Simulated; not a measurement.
# A frame of liquid B2O3 from 2600 K (165 atoms): where an added charge goes, part 2 of 4

Does an extra electron or hole in a frame of liquid B2O3 from 2600 K (165 atoms) stay spread out, or do the atoms trap it?

Kohn-Sham DFT, PBE, PAW (set soft_2), plane waves.

The cell: 66 B and 99 O. The network of bonds at the start is that of the classical potential that made the cell. The Brillouin zone is sampled at Γ only, in a cell whose shortest periodic width is 13 Å. The liquid is relaxed first.

So far. Step 2 (Single point at the start): The r.m.s. force at the start is 1.8 eV/Å. Step 3 (Relaxation): The relaxation converged after 24 steps, 50.4 eV below its start, with a largest force component of 0.037 eV/Å.

## Step 4: Single point at the relaxed geometry

One more single point at the end of the walk gives the fuller output and checks the residual forces.

Contents of input.yaml:

```yaml
crystal:
  lattice:
    - [12.5412, 0.0, 0.0]
    - [0.0, 12.5412, 0.0]
    - [0.0, 0.0, 12.5412]
  atoms:
    - { symbol: B, position: [0.7933, 0.2579, 0.0377] }
    - { symbol: B, position: [0.50125, 0.14622, 0.22031] }
    - { symbol: B, position: [0.46294, 0.50478, 0.48584] }
    - { symbol: B, position: [0.08929, 0.81789, 0.99951] }
    - { symbol: B, position: [0.56754, 0.83475, 0.13745] }
    - { symbol: B, position: [0.71982, 0.64928, 0.66712] }
    [... 153 atom lines left out ...]
    - { symbol: O, position: [0.65666, 0.38563, 0.1537] }
    - { symbol: O, position: [0.45932, 0.73319, 0.84989] }
    - { symbol: O, position: [0.99525, 0.81023, 0.05552] }
    - { symbol: O, position: [0.74434, 0.64351, 0.91588] }
    - { symbol: O, position: [0.31579, 0.94717, 0.1387] }
    - { symbol: O, position: [0.68882, 0.04071, 0.37108] }
kpoints:
  mp_grid: { grid: [1, 1, 1] }
hamiltonian:
  xc: pbe
scf:
  occupations: { method: fermi_dirac, width: 0.224 }
output:
  forces: true
  stress: true
  populations: true
  dos:
    method: { smearing: { sigma: 0.1 } }
    de: 0.1
    projected: { site_lists: { B: [B], O: [O] } }
  eigenvalues: true
  write_density: true
  write_potential: true
  volumetric_format: npy
  elf: true
```

On the command line:

```console
$ dft run input.yaml --threads 4 --pin off --max-ram 8192MiB --backend cpu --events-out ev --progress --plain --runs-dir out
```

Numbers of over 12 decimals in the logs are rounded to 6 here.

Log:

```text
[...]
Crystal: 165 atoms, lattice volume = 1972.501 Å³
Basis set: ecut = 420 eV, 38497 PW (Γ), exchange–correlation on 180×180×180 points (8 copies of the dense FFT grid, shifted against one another)
Bands: 588, of which v1, the nominal top of the filled ones, is band 396 counted from 1 (395 counted from 0)
Symmetry: 1 space group operations
[...]
k-points: 1
[...]
SCF iter   1: F=—  HF=-66602.417777 eV  |F-HF|=—  |Δ(HF+E_count)|=         —  Δρ=3.95e-3  dr2=3.25e-1  ethr=1.77e-3  ⟨swp⟩=6.0  Hψ=2572  notcnv=0  defer=56
[...]
SCF iter   9: F=-66602.413673 eV  HF=-66602.413673 eV  |F-HF|=1.05e-8  |Δ(HF+E_count)|=   2.45e-8  Δρ=1.10e-6  dr2=2.52e-8  ethr=1.26e-11  ⟨swp⟩=24.0  Hψ=4688  notcnv=0
SCF 1 converged in 9 iterations: F = -66602.413673 eV  dr2 = 2.52e-8
[...]
WARN: The input density's exchange-correlation potential varies sharply where the density is thin. Do not read a vacuum level from v_tot or v_xc, or from such a field of the output density. On a cell that repeats whose density bears no net charge and no dipole along the vacuum's axis use v_es (v_loc + v_h of the components); [...]
SCF converged after 9 iterations
Free energy (F): -66602.413673 eV
[...]
Internal energy: -66602.411870 eV  (E = F + TS)
E sigma→0 (E₀):  -66602.412771 eV
Entropy (-TS):   -0.001803 eV (-0.011 meV/atom)
Fermi energy:    3.423726 eV
[...]
--- Forces (eV/Å), atoms counted from 1 ---
  atom   1  B     -0.00000126    -0.00341261    -0.00699263
  atom   2  B      0.00361929    -0.00595585     0.00716868
  atom   3  B      0.01713062    -0.00633123     0.00688357
  atom   4  B     -0.02912496     0.01896811    -0.00703515
  atom   5  B      0.00905763    -0.01556276     0.00667569
  atom   6  B     -0.00416819    -0.00952379     0.00967768
  atom   7  B     -0.00552479    -0.01035031    -0.01216813
  atom   8  B      0.01897609    -0.01327645     0.01664273
  atom   9  B     -0.02724525     0.00031985    -0.00868322
  atom  10  B     -0.00964216    -0.00991302     0.00402633
  atom  11  B      0.00019077     0.02544205    -0.03344616
  atom  12  B     -0.00922929     0.01238792     0.00934164
  atom  13  B      0.00734681     0.00692290    -0.02548675
  atom  14  B      0.00192368     0.01675645    -0.00624285
[...]
atom 164  O     -0.00632793    -0.00639636    -0.00012155
  atom 165  O     -0.01390552     0.00171714     0.01103935
  max |Σ_I F_I| component: 3.34e-5 eV/Å
--- Stress (GPa, compression-positive) ---
       -0.777913      -0.448406      -0.789727
       -0.448428      -2.111665      -1.230493
       -0.789735      -1.230478      -1.409774
  P = ⅓ Tr σ = -1.4331 GPa (-14.331 kbar)
--- Band table (eV) ---
[...]
--- Löwdin populations: 165 sites ---
  site symbol       q [e]
     0      B      2.3218
     1      B      2.3558
     2      B      2.3343
[...]
164      O      6.3798
  spilling = 0.009520 (of n_electrons = 792.000000)
```

Wall time 51 s (4 threads of Arm Neoverse V2, shared host); peak memory 3 GiB; 3.3 min of CPU time.

The program notes that the exchange-correlation potential is rough where the density is thin.

The run gave:

- free energy: -66602.4137 eV
- free energy per atom: -403.6510 eV/atom
- SCF cycles: 9
- pressure: -1.433 GPa
- r.m.s. force component: 0.01101 eV/Å
- longest force: 0.04441 eV/Å
- Fermi energy: 3.424 eV
- gap (highest filled to lowest empty level): 4.136 eV
- spilling of the projection: 0.00952

Löwdin charges by element and coordination (they lack the spilled electrons, 0.046 e an atom on average):

```
element  coordination  atoms  mean charge (e)  spread   least    most
      B           all     66            0.680  0.0169   0.630   0.710
      B             3     65            0.680  0.0159   0.641   0.710
      B             4      1            0.630       0   0.630   0.630
      O           all     99           -0.377  0.0173  -0.420  -0.329
      O             2     98           -0.377  0.0167  -0.420  -0.331
      O             3      1           -0.329       0  -0.329  -0.329
```

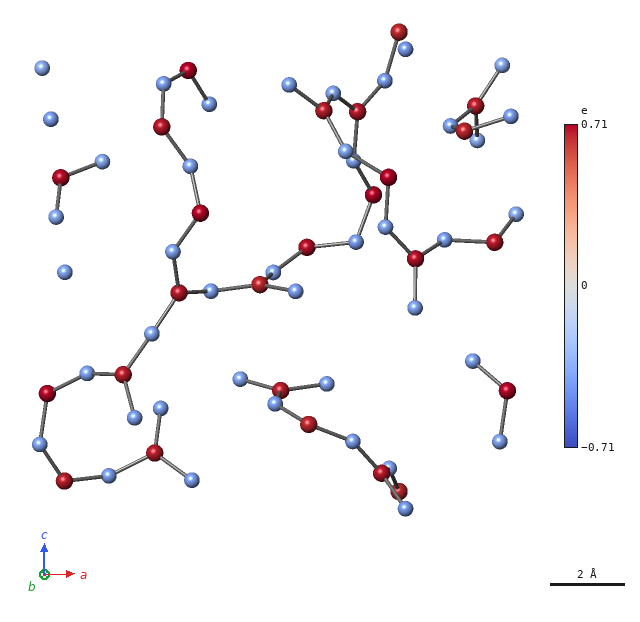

Atoms coloured by Löwdin charge. Drawn is a slice 4 Å thick, seen along the normal of the ac plane. Bonds to atoms that aren't drawn are left out.

States in the cell by windows of 1 eV, zero at the Fermi level; the larger projections on atomic orbitals stand beside the total:

| from (eV) | to (eV) | total | O p | B p |
| --- | --- | --- | --- | --- |
| -14 | -13 | 0.0 | 0.0 | 0.0 |
| -13 | -12 | 13.4 | 9.8 | 0.7 |
| -12 | -11 | 39.8 | 28.5 | 3.4 |
| -11 | -10 | 46.9 | 32.6 | 8.4 |
| -10 | -9 | 66.6 | 45.4 | 17.6 |
| -9 | -8 | 27.2 | 18.7 | 7.6 |
| -8 | -7 | 28.1 | 19.1 | 7.7 |
| -7 | -6 | 58.5 | 42.5 | 13.2 |
| -6 | -5 | 75.0 | 61.0 | 10.2 |
| -5 | -4 | 104.4 | 95.4 | 5.4 |
| -4 | -3 | 112.1 | 107.6 | 2.0 |
| -3 | -2 | 22.0 | 21.1 | 0.4 |
| -2 | 1 | 0.0 | 0.0 | 0.0 |
| 1 | 2 | 1.8 | 0.4 | 1.4 |
| 2 | 3 | 6.4 | 0.8 | 4.0 |
| 3 | 4 | 31.6 | 5.0 | 23.2 |
| 4 | 5 | 50.5 | 9.1 | 30.7 |

Between -24 and -14 eV lie 198 more states.

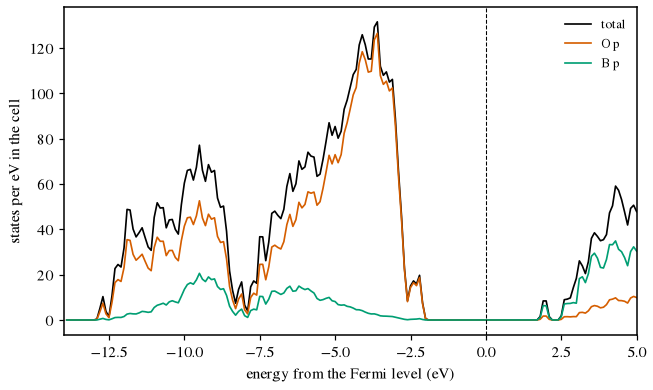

Total and projected density of states, with the broadening of the input.

The levels nearest the highest filled one (over half full), pooled over k-points and spins:

```
level less the highest filled one (eV)  occupation
                                -0.575           2
                                -0.529           2
                                -0.300           2
                                -0.215           2
                               -0.0526           2
                                     0           2
                                  4.14           0
                                  4.83           0
                                  5.04           0
                                  5.18           0
                                  5.30           0
                                  5.32           0
```

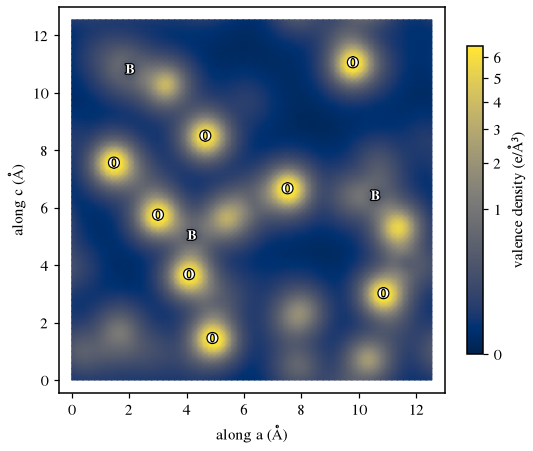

Valence density in the ac plane at fractional y = 0.350, with atoms of B and O within 0.2 Å of it. It is the smooth field of the valence electrons, not physical close to the nuclei. The map starts off the cell's origin, so that atoms lie inside it. The colour scale is stretched toward low values.

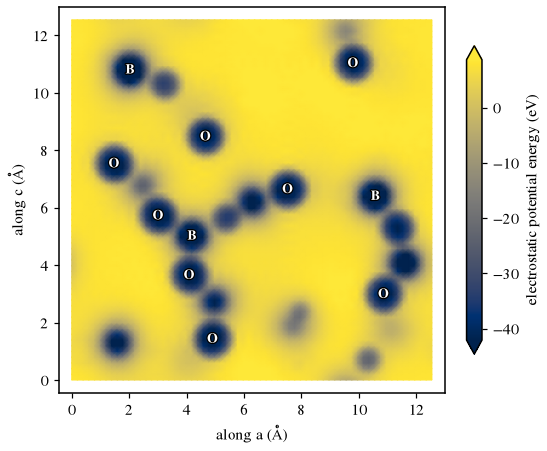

Electrostatic potential energy in the ac plane at fractional y = 0.350, with atoms of B and O within 0.2 Å of it. With pseudopotentials it is smooth inside the atoms' cores, unlike the true potential. The map starts off the cell's origin, so that atoms lie inside it.

The highest filled and lowest empty levels differ by 4.14 eV (at Γ alone); a semilocal functional tends to put such gaps too low. In a disordered cell it changes from sample to sample and from frame to frame. Mean Löwdin charges: B +0.68, O -0.38 e (they miss 0.95 % of the electrons, so they add up to more than the cell's charge). The largest share in the top eV of filled states is O p (97 % of the projected weight), and in the lowest eV of empty states B p (75 % of the projected weight).

## Step 5: An extra electron, atoms held

The electron count changes by one with the atoms held: a vertical process, on a uniform background, with spin and a narrow Fermi–Dirac smearing. Its energy against the neutral cell hangs on the program's zero of potential.

Contents of input.yaml:

```yaml
crystal:
  lattice:
    - [12.5412, 0.0, 0.0]
    - [0.0, 12.5412, 0.0]
    - [0.0, 0.0, 12.5412]
  atoms:
    [... the 165 atom lines of step 4 ...]
total_charge: -1
kpoints:
  mp_grid: { grid: [1, 1, 1] }
hamiltonian:
  xc: pbe
scf:
  occupations: { method: fermi_dirac, width: 0.01 }
  lower_state_search: "off"
output:
  forces: true
  stress: true
  populations: true
  dos:
    method: { smearing: { sigma: 0.1 } }
    de: 0.1
    projected: { site_lists: { B: [B], O: [O] } }
  eigenvalues: true
  write_density: true
  write_potential: true
  volumetric_format: npy
magnetization:
  spin_polarized: true
  initial_magnetization: 1
```

Log:

```text
[...]
Crystal: 165 atoms, lattice volume = 1972.501 Å³
Basis set: ecut = 420 eV, 38497 PW (Γ), exchange–correlation on 180×180×180 points (8 copies of the dense FFT grid, shifted against one another)
Bands: 562, of which v1, the nominal top of the filled ones, is band 397 counted from 1 (396 counted from 0)
Symmetry: 1 space group operations
[...]
k-points: 1
[...]
Starting moments: Σ|m| = 1 μB on 165 of 165 sites
[...]
SCF iter   1: F=—  HF=-66666.771841 eV  |F-HF|=—  |Δ(HF+E_count)|=         —  Δρ=5.77e-2 (↑5.71e-2 ↓5.77e-2)  dr2=2.26e2  dr2_m=7.10e-2  M=1.000 μB ∫|m|=1.018 μB  β_m=1.00  ethr=3.10e-3  ⟨swp⟩=6.0  Hψ=4246  notcnv=0  defer=288
[...]
spin=Collinear: Resta preconditioning applied to the charge; magnetization (m = ρ↑ − ρ↓) channel mixes plain (no charge-response kernel on spin).
SCF iter   2: F=—  HF=-66613.643803 eV  |F-HF|=—  |Δ(HF+E_count)|=         —  Δρ=2.91e-2 (↑2.90e-2 ↓2.91e-2)  dr2=5.98e1  dr2_m=2.68e-3  M=1.000 μB ∫|m|=1.075 μB  β_m=0.30  ethr=3.10e-3  ⟨swp⟩=2.0  Hψ=2060  notcnv=0  defer=320
[...]
SCF iter  11: F=—  HF=-66596.641585 eV  |F-HF|=—  |Δ(HF+E_count)|=   6.69e-3  Δρ=5.09e-4 (↑5.09e-4 ↓1.58e-4)  dr2=1.95e-2  dr2_m=1.78e-3  M=1.000 μB ∫|m|=1.120 μB  β_m=0.30  ethr=1.13e-5  ⟨swp⟩=5.0  Hψ=869  notcnv=0  defer=312
[...]
spin-set hold released at iteration 11 (site moments contracting): the magnetisation degrees of freedom join the quasi-Newton model from the next iteration; the mixer history was flushed
SCF iter  12: F=—  HF=-66596.640933 eV  |F-HF|=—  |Δ(HF+E_count)|=   6.52e-4  Δρ=2.00e-4 (↑2.00e-4 ↓1.33e-4)  dr2=2.14e-3  dr2_m=3.52e-4  M=1.000 μB ∫|m|=1.119 μB  β_m=0.36  ethr=2.46e-6  ⟨swp⟩=3.5  Hψ=1082  notcnv=0  defer=312
[...]
SCF iter  19: F=-66596.646533 eV  HF=-66596.646533 eV  |F-HF|=4.21e-9  |Δ(HF+E_count)|=   4.99e-9  Δρ=3.08e-7 (↑3.08e-7 ↓3.02e-7)  dr2=5.78e-9  dr2_m=3.48e-10  M=1.000 μB ∫|m|=1.131 μB  ethr=4.63e-12  ⟨swp⟩=5.5  Hψ=5503  notcnv=0
SCF 1 converged in 19 iterations: F = -66596.646533 eV  dr2 = 5.78e-9
[...]
SCF converged after 19 iterations
Magnetization: 0.9996 μB (396.9998 up, 396.0002 down)
Absolute magnetization: 1.1371 μB (∫|ρ↑−ρ↓|, with the PAW one-centre terms)
[...]
Per-site moments (μB) at R_I (Å): [(0.000121342, 0.562774), (6.674792339238308e-5, 0.568322), (0.00329652, 0.560066), (0.00173587, 0.565105), (5.882710684164067e-5, 0.563708), [...]
Free energy (F): -66596.646533 eV
[...]
Internal energy: -66596.645884 eV  (E = F + TS)
E sigma→0 (E₀):  -66596.646208 eV
Entropy (-TS):   -0.000649 eV (-0.004 meV/atom)
Fermi energy:    6.115333 eV
[...]
--- Forces (eV/Å), atoms counted from 1 ---
  atom   1  B     -0.00216646     0.26927250    -0.08880999
  atom   2  B      0.03751152     0.11603409    -0.02391574
  atom   3  B      0.07431203     0.07242548    -0.00741340
  atom   4  B     -0.18682565    -0.34768745    -0.58632219
  atom   5  B      0.08825721    -0.11526347    -0.02732211
  atom   6  B      0.27544631     0.03248055     0.38378125
  atom   7  B      0.03314115    -0.60795714    -0.00032424
  atom   8  B      0.06184060     0.07894998     0.04002340
  atom   9  B     -0.05326392     1.10655223    -0.09546479
  atom  10  B     -0.63964793    -0.01318089    -1.50249637
  atom  11  B     -0.03820600     0.09787208     0.00003966
  atom  12  B     -0.08645959     0.12144520     0.00088641
  atom  13  B     -0.04735038    -0.05811778     0.16182636
  atom  14  B      0.03999325     0.12861836     0.07333356
[...]
atom 164  O      0.12791713     0.06650166     0.04362796
  atom 165  O     -0.06216291    -0.02629397     0.03258190
  max |Σ_I F_I| component: 2.23e-5 eV/Å
--- Stress (GPa, compression-positive) ---
       -0.509913      -0.348778      -0.707973
       -0.348799      -2.122320      -1.135323
       -0.707981      -1.135308      -1.370163
  P = ⅓ Tr σ = -1.3341 GPa (-13.341 kbar)
--- Band table (eV) ---
[...]
--- Löwdin populations: 165 sites ---
  site symbol       q [e]    m [muB]
     0      B      2.3235     0.0006
     1      B      2.3593     0.0004
     2      B      2.3453     0.0152
[...]
164      O      6.3816    -0.0000
  spilling = 0.009497 (of n_electrons = 793.000000)
```

Wall time 2.2 min (4 threads); peak memory 5.2 GiB; 8.6 min of CPU time.

An extra electron, atoms held: the energy stands 5.77 eV above that of the reference, with a moment of 1.00 μB.

The levels nearest the highest filled one (over half full), pooled over k-points and spins:

```csv
level less the highest filled one (eV),occupation
-5.02,1
-4.93,1
-4.93,1
0,0.995
0.106,0.005
0.137,0
0.359,0
0.367,0
```

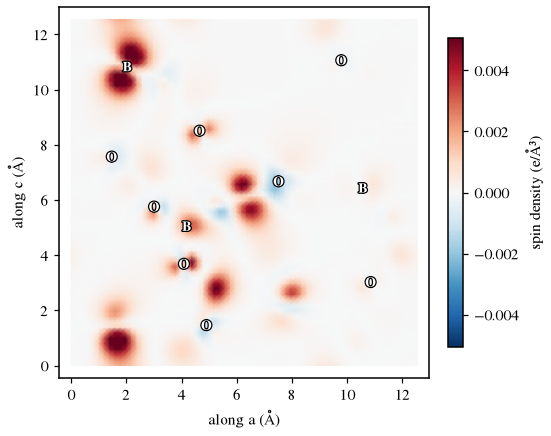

Spin density in the ac plane at fractional y = 0.350, with atoms of B and O within 0.2 Å of it. The map starts off the cell's origin, so that atoms lie inside it.

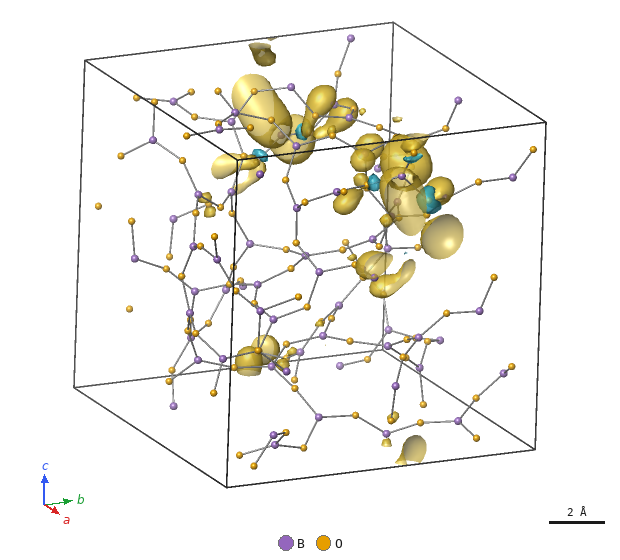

Surfaces of spin density = ±0.011 e/Å³, which hold about 50 % of the integral of its size. The two colours are the two signs. Bonds to atoms that aren't drawn are left out.

(Part 2 of 4 ends here.)

[Logs are printed without paths, hosts, clocks, repeated set-up lines and the standing remarks that a program may print on its own settings, such as how far it seeks lower states.]

[Hosts, paths, dates, database ids (printed as entryN), source tags and the programs' standing remarks are cut or masked in the printed files.]
